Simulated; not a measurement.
**Single-point calculation of Sc₃B₂N (part 1 of 2)**

System: Sc₃B₂N (P6/mmm, 12 atoms in the cell).
Method: DFT PBE, scalar-relativistic, plane waves, PAW, spin-polarised.

The structure was made by a generator, so it may or may not be a known phase. Figures and captions count atoms from 1; the log counts them from 0 in places.

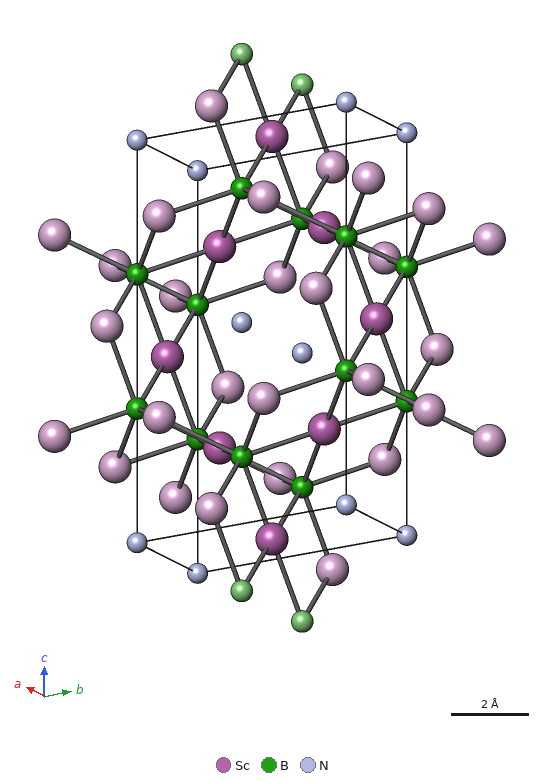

*The structure (ball-and-stick view of the cell of the calculation, seen at an oblique angle; neighbours outside the cell are drawn fainter).*

The input:
```yaml
crystal:
  lattice:
    - [0.0, 0.0, 3.0695420271]
    - [6.3637251481, 0.0, 0.0]
    - [0.0, 11.0222952818, 0.0]
  atoms:
    - { symbol: Sc, position: [0.5, 0.5, 0.0] }
    - { symbol: Sc, position: [0.5, 0.0, 0.5] }
    - { symbol: Sc, position: [0.5, 0.25, 0.25] }
    - { symbol: Sc, position: [0.5, 0.75, 0.75] }
    - { symbol: Sc, position: [0.5, 0.75, 0.25] }
    - { symbol: Sc, position: [0.5, 0.25, 0.75] }
    - { symbol: B, position: [0.0, 1.0, 0.3333333333] }
    - { symbol: B, position: [0.0, 0.5, 0.8333333333] }
    - { symbol: B, position: [0.0, 0.5, 0.1666666667] }
    - { symbol: B, position: [0.0, 0.0, 0.6666666667] }
    - { symbol: "N", position: [0.0, 1.0, 0.0], spin: 1.82 }
    - { symbol: "N", position: [0.0, 0.5, 0.5], spin: 1.82 }
basis:
  ecutwfc: 420
kpoints:
  mp_grid: { grid: [8, 4, 2] }
hamiltonian:
  xc: pbe
scf:
  occupations: { method: gaussian, width: 0.2 }
  lower_state_search: "off"
output:
  forces: true
  stress: true
  eigenvalues: true
  populations: true
magnetization:
  spin_polarized: true
```

Machine: 1 thread of Intel Xeon (Granite Rapids), 192 GiB of memory available, shared host.

Launch command:
```bash
dft run input.yaml --threads 1 --pin off --max-ram 2560MiB --backend cpu --events-out ev --progress --plain --runs-dir out
```

Log:
```
Engine: dft, x86_64-unknown-linux-gnu
Pseudopotentials: kind: paw
Pseudopotential: Sc, paw, valence charge 11, recommended cutoff 420 eV (normal), Sc.paw
Pseudopotential: B, paw, valence charge 3, recommended cutoff 420 eV (normal), B.paw
Pseudopotential: N, paw, valence charge 5, recommended cutoff 420 eV (normal), N.paw
Functional definition: PBE
  parameter kappa = 0.804
  parameter beta = 0.06672455060314922
  exchange = pbe_x(kappa = kappa, mu = beta*pi^2/3)
  correlation = pbe_c(beta = beta)
Crystal: 12 atoms, lattice volume = 215.306 Å³
Basis set: ecut = 420 eV, 4191 PW (Γ), exchange–correlation on 48×90×150 points (8 copies of the dense FFT grid, shifted against one another)
Bands: 58, of which v1, the nominal top of the filled ones, is band 44 counted from 1 (43 counted from 0)
Symmetry: 16 space group operations
Space group: P6/mmm (ITA 191), of the structure as read, at distance tolerance 6.0e-5 Å
Magnetic group: BNS 191.233 (UNI 1463), of the structure as read, at distance tolerance 6.0e-5 Å
k-points: 30 of 64
Non-local potential: Sc, projectors of the file, l = 0: 3, l = 1: 2, l = 2: 3, l = 3: 1
Non-local potential: B, projectors of the file, l = 0: 2, l = 1: 2, l = 2: 1
Non-local potential: N, projectors of the file, l = 0: 2, l = 1: 2, l = 2: 1
PAW form: soft (Blöchl's): semilocal exchange-correlation on the pseudo side does not see the compensation charge
PAW one-centre angular grid: Sc, 590 points (default); XC on 64 Gauss nodes
PAW one-centre angular grid: B, 110 points (default); XC on 64 Gauss nodes
PAW one-centre angular grid: N, 110 points (default); XC on 64 Gauss nodes
Initial density: superposition of atomic densities (chi_scale 0.1, normalization cell, long waves kept (reshape's long-wave potential 0.16 eV rms))
Starting moments: Σ|m| = 3.64 μB on 2 of 12 sites
Initial wavefunctions: pseudopotential atomic-orbital guess
Functional: x = pbe(κ = 0.804, μ = 0.2195149727645171), c = pbe(β = 0.06672455060314922)
SCF iter   1: F=—  HF=-14240.283369 eV  |F-HF|=—  |Δ(HF+E_count)|=         —  Δρ=1.40e-1 (↑1.40e-1 ↓7.08e-2)  dr2=2.99e2  dr2_m=3.55e0  M=0.171 μB ∫|m|=0.227 μB  β_m=0.30  ethr=3.10e-3  ⟨swp⟩=5.2  Hψ=13461  notcnv=0
preconditioner: auto → Kerker (q_TF=auto, 2.350 Å⁻¹)  [metal: Δε(μ)=0.007 eV  Ē_g=5.955 eV  σ=0.200 eV  W_gap=0.02  n_scr=54 (ndim 8)  ℏωp=16.0 eV  f_vac=0.000  D(μ)=8.62/eV (n_scr^D=74)]
spin=Collinear: Kerker preconditioning applied to the charge; magnetization (m = ρ↑ − ρ↓) channel mixes plain (no charge-response kernel on spin).
SCF iter   2: F=—  HF=-14205.634587 eV  |F-HF|=—  |Δ(HF+E_count)|=    3.46e1  Δρ=4.76e-2 (↑3.98e-2 ↓4.76e-2)  dr2=7.12e1  dr2_m=1.07e-1  M=3.891 μB ∫|m|=3.906 μB  β_m=1.00  ethr=3.10e-3  ⟨swp⟩=6.5  Hψ=13892  notcnv=0  defer=171
SCF iter   3: F=—  HF=-14201.203367 eV  |F-HF|=—  |Δ(HF+E_count)|=    4.43e0  Δρ=6.56e-2 (↑5.26e-2 ↓6.56e-2)  dr2=3.91e1  dr2_m=2.25e-1  M=2.091 μB ∫|m|=2.467 μB  β_m=0.30  ethr=3.10e-3  ⟨swp⟩=4.8  Hψ=10272  notcnv=1  defer=273
SCF iter   4: F=—  HF=-14273.060578 eV  |F-HF|=—  |Δ(HF+E_count)|=    7.19e1  Δρ=1.62e-1 (↑1.62e-1 ↓1.01e-1)  dr2=3.51e2  dr2_m=2.12e0  M=0.253 μB ∫|m|=0.370 μB  β_m=0.30  ethr=3.10e-3  ⟨swp⟩=9.1  Hψ=14591  notcnv=0  defer=241
SCF iter   5: F=—  HF=-14207.896890 eV  |F-HF|=—  |Δ(HF+E_count)|=    6.52e1  Δρ=9.38e-2 (↑9.38e-2 ↓5.97e-2)  dr2=1.19e2  dr2_m=6.37e-1  M=1.124 μB ∫|m|=1.205 μB  β_m=0.30  ethr=3.10e-3  ⟨swp⟩=7.3  Hψ=13375  notcnv=0  defer=171
SCF iter   6: F=—  HF=-14213.602165 eV  |F-HF|=—  |Δ(HF+E_count)|=    5.71e0  Δρ=1.02e-1 (↑1.02e-1 ↓7.21e-2)  dr2=1.54e2  dr2_m=4.95e-1  M=0.897 μB ∫|m|=0.963 μB  β_m=0.30  ethr=3.10e-3  ⟨swp⟩=3.8  Hψ=6081  notcnv=0  defer=161
SCF iter   7: F=—  HF=-14199.236696 eV  |F-HF|=—  |Δ(HF+E_count)|=    1.44e1  Δρ=5.47e-2 (↑4.61e-2 ↓5.47e-2)  dr2=4.44e1  dr2_m=5.29e-2  M=0.762 μB ∫|m|=0.944 μB  β_m=0.30  ethr=3.10e-3  ⟨swp⟩=5.3  Hψ=13357  notcnv=0  defer=169
SCF iter   8: F=—  HF=-14196.647845 eV  |F-HF|=—  |Δ(HF+E_count)|=    2.59e0  Δρ=1.41e-2 (↑1.41e-2 ↓9.70e-3)  dr2=3.12e0  dr2_m=1.81e-2  M=1.266 μB ∫|m|=1.388 μB  β_m=1.00  ethr=3.10e-3  ⟨swp⟩=2.2  Hψ=5756  notcnv=0  defer=227
SCF iter   9: F=—  HF=-14196.563473 eV  |F-HF|=—  |Δ(HF+E_count)|=   8.44e-2  Δρ=1.18e-2 (↑1.18e-2 ↓5.90e-3)  dr2=1.54e0  dr2_m=2.03e-2  M=1.382 μB ∫|m|=1.611 μB  β_m=1.00  ethr=3.10e-3  ⟨swp⟩=1.1  Hψ=3650  notcnv=0  defer=227
SCF iter  10: F=—  HF=-14196.519837 eV  |F-HF|=—  |Δ(HF+E_count)|=   4.36e-2  Δρ=7.20e-3 (↑7.20e-3 ↓2.17e-3)  dr2=2.89e-1  dr2_m=2.15e-2  M=1.532 μB ∫|m|=1.823 μB  β_m=1.00  ethr=1.75e-3  ⟨swp⟩=1.0  Hψ=3230  notcnv=0  defer=227
SCF iter  11: F=—  HF=-14196.530127 eV  |F-HF|=—  |Δ(HF+E_count)|=   1.03e-2  Δρ=5.20e-3 (↑1.03e-3 ↓5.20e-3)  dr2=1.19e-1  dr2_m=1.56e-2  M=1.683 μB ∫|m|=2.038 μB  β_m=1.00  ethr=3.29e-4  ⟨swp⟩=1.9  Hψ=3962  notcnv=0  defer=227
SCF iter  12: F=—  HF=-14196.543361 eV  |F-HF|=—  |Δ(HF+E_count)|=   1.32e-2  Δρ=2.86e-3 (↑2.82e-3 ↓2.86e-3)  dr2=4.69e-3  dr2_m=1.54e-2  M=1.864 μB ∫|m|=2.283 μB  β_m=1.00  ethr=1.35e-4  ⟨swp⟩=1.4  Hψ=3885  notcnv=0  defer=222
SCF iter  13: F=—  HF=-14196.560436 eV  |F-HF|=—  |Δ(HF+E_count)|=   1.71e-2  Δρ=2.95e-3 (↑2.71e-3 ↓2.95e-3)  dr2=1.99e-3  dr2_m=1.57e-2  M=2.057 μB ∫|m|=2.532 μB  β_m=1.00  ethr=5.32e-6  ⟨swp⟩=2.6  Hψ=4825  notcnv=0  defer=221
SCF iter  14: F=—  HF=-14196.579313 eV  |F-HF|=—  |Δ(HF+E_count)|=   1.89e-2  Δρ=3.09e-3 (↑3.09e-3 ↓2.53e-3)  dr2=1.92e-3  dr2_m=1.53e-2  M=2.245 μB ∫|m|=2.777 μB  β_m=1.00  ethr=2.26e-6  ⟨swp⟩=2.9  Hψ=4952  notcnv=0  defer=221
SCF iter  15: F=—  HF=-14196.598088 eV  |F-HF|=—  |Δ(HF+E_count)|=   1.88e-2  Δρ=2.70e-3 (↑2.69e-3 ↓2.70e-3)  dr2=4.26e-3  dr2_m=1.39e-2  M=2.426 μB ∫|m|=3.008 μB  β_m=1.00  ethr=2.18e-6  ⟨swp⟩=2.9  Hψ=5044  notcnv=0  defer=220
SCF iter  16: F=—  HF=-14196.620441 eV  |F-HF|=—  |Δ(HF+E_count)|=   2.24e-2  Δρ=3.02e-3 (↑3.02e-3 ↓2.95e-3)  dr2=2.78e-2  dr2_m=1.56e-2  M=2.619 μB ∫|m|=3.240 μB  β_m=1.00  ethr=2.18e-6  ⟨swp⟩=3.0  Hψ=4922  notcnv=0  defer=220
SCF iter  17: F=—  HF=-14196.642176 eV  |F-HF|=—  |Δ(HF+E_count)|=   2.17e-2  Δρ=3.54e-3 (↑3.54e-3 ↓2.65e-3)  dr2=3.25e-2  dr2_m=1.57e-2  M=2.803 μB ∫|m|=3.463 μB  β_m=1.00  ethr=2.18e-6  ⟨swp⟩=2.9  Hψ=4968  notcnv=0  defer=220
SCF iter  18: F=—  HF=-14196.662516 eV  |F-HF|=—  |Δ(HF+E_count)|=   2.03e-2  Δρ=3.58e-3 (↑3.58e-3 ↓2.42e-3)  dr2=4.26e-2  dr2_m=1.30e-2  M=2.964 μB ∫|m|=3.659 μB  β_m=1.00  ethr=2.18e-6  ⟨swp⟩=2.8  Hψ=4974  notcnv=0  defer=220
SCF iter  19: F=—  HF=-14196.684676 eV  |F-HF|=—  |Δ(HF+E_count)|=   2.22e-2  Δρ=4.17e-3 (↑4.17e-3 ↓2.29e-3)  dr2=5.73e-2  dr2_m=1.19e-2  M=3.107 μB ∫|m|=3.829 μB  β_m=0.30  ethr=2.18e-6  ⟨swp⟩=2.9  Hψ=4829  notcnv=0  defer=219
Mixer restart at iter 19: flushing history
spin-set hold released at iteration 19 (site moments' squared step at or under half its running peak, from the soft ceiling on): the magnetisation degrees of freedom join the quasi-Newton model from the next iteration; the mixer history was flushed
SCF iter  20: F=—  HF=-14196.691545 eV  |F-HF|=—  |Δ(HF+E_count)|=   6.87e-3  Δρ=3.31e-3 (↑3.31e-3 ↓2.09e-3)  dr2=4.09e-2  dr2_m=9.34e-3  M=3.139 μB ∫|m|=3.875 μB  β_m=0.61  ethr=2.18e-6  ⟨swp⟩=2.4  Hψ=4584  notcnv=0  defer=219
SCF iter  21: F=—  HF=-14196.702941 eV  |F-HF|=—  |Δ(HF+E_count)|=   1.14e-2  Δρ=1.84e-3 (↑1.84e-3 ↓4.63e-4)  dr2=9.01e-3  dr2_m=1.59e-3  M=3.248 μB ∫|m|=4.047 μB  β_m=0.63  ethr=2.18e-6  ⟨swp⟩=3.2  Hψ=7058  notcnv=0  defer=219
SCF iter  22: F=—  HF=-14196.703252 eV  |F-HF|=—  |Δ(HF+E_count)|=   3.10e-4  Δρ=9.85e-4 (↑4.87e-4 ↓9.85e-4)  dr2=1.07e-2  dr2_m=4.39e-4  M=3.294 μB ∫|m|=4.101 μB  β_m=0.66  ethr=2.18e-6  ⟨swp⟩=2.5  Hψ=4880  notcnv=0  defer=222
SCF iter  23: F=—  HF=-14196.703189 eV  |F-HF|=—  |Δ(HF+E_count)|=   6.24e-5  Δρ=4.61e-4 (↑2.66e-4 ↓4.61e-4)  dr2=2.89e-3  dr2_m=7.53e-5  M=3.307 μB ∫|m|=4.128 μB  β_m=0.69  ethr=2.18e-6  ⟨swp⟩=2.0  Hψ=4459  notcnv=0  defer=223
SCF iter  24: F=—  HF=-14196.703115 eV  |F-HF|=—  |Δ(HF+E_count)|=   7.46e-5  Δρ=1.21e-4 (↑1.21e-4 ↓1.06e-4)  dr2=2.92e-4  dr2_m=5.62e-6  M=3.319 μB ∫|m|=4.149 μB  β_m=0.80  ethr=2.18e-6  ⟨swp⟩=2.0  Hψ=3983  notcnv=0  defer=223
SCF iter  25: F=—  HF=-14196.703115 eV  |F-HF|=—  |Δ(HF+E_count)|=   2.55e-7  Δρ=5.46e-5 (↑5.46e-5 ↓3.49e-5)  dr2=1.38e-5  dr2_m=2.78e-6  M=3.321 μB ∫|m|=4.154 μB  β_m=0.90  ethr=3.32e-7  ⟨swp⟩=1.9  Hψ=3857  notcnv=0  defer=222
SCF iter  26: F=—  HF=-14196.703012 eV  |F-HF|=—  |Δ(HF+E_count)|=   1.02e-4  Δρ=1.07e-5 (↑1.07e-5 ↓1.04e-5)  dr2=9.13e-7  dr2_m=1.20e-7  M=3.321 μB ∫|m|=4.152 μB  β_m=0.91  ethr=1.57e-8  ⟨swp⟩=2.3  Hψ=4633  notcnv=0  defer=226
SCF iter  27: F=—  HF=-14196.703012 eV  |F-HF|=—  |Δ(HF+E_count)|=   1.49e-7  Δρ=6.30e-6 (↑5.18e-6 ↓6.30e-6)  dr2=2.30e-7  dr2_m=4.03e-8  M=3.321 μB ∫|m|=4.152 μB  β_m=0.95  ethr=1.04e-9  ⟨swp⟩=2.3  Hψ=5033  notcnv=0  defer=226
SCF iter  28: F=-14196.703012 eV  HF=-14196.703012 eV  |F-HF|=2.24e-9  |Δ(HF+E_count)|=   5.75e-8  Δρ=2.82e-6 (↑1.34e-6 ↓2.82e-6)  dr2=2.27e-8  dr2_m=5.40e-9  M=3.321 μB ∫|m|=4.152 μB  ethr=1.14e-10  ⟨swp⟩=15.8  Hψ=17401  notcnv=0
the search or the solves at the SCF's close seem to have found levels that the self-consistency loop had missed (the run counts 1). By its estimate they hold under 1e-12 electrons; where the run keeps them, the occupations were computed again with them
SCF 1 converged in 28 iterations: F = -14196.703012 eV  dr2 = 2.27e-8
  greatest PAW one-centre occupation: 0.998 electrons in one spin orbital (limit 2), on the Sc atom at site 1 (counted from 0), in its partial waves of l = 0
```

Cost: the PBE single point behind this (12 atoms in its input) took 67 s (wall time) on one thread of Intel Xeon 6975P-C (Granite Rapids). The machine was shared with other jobs. The program was a development build.
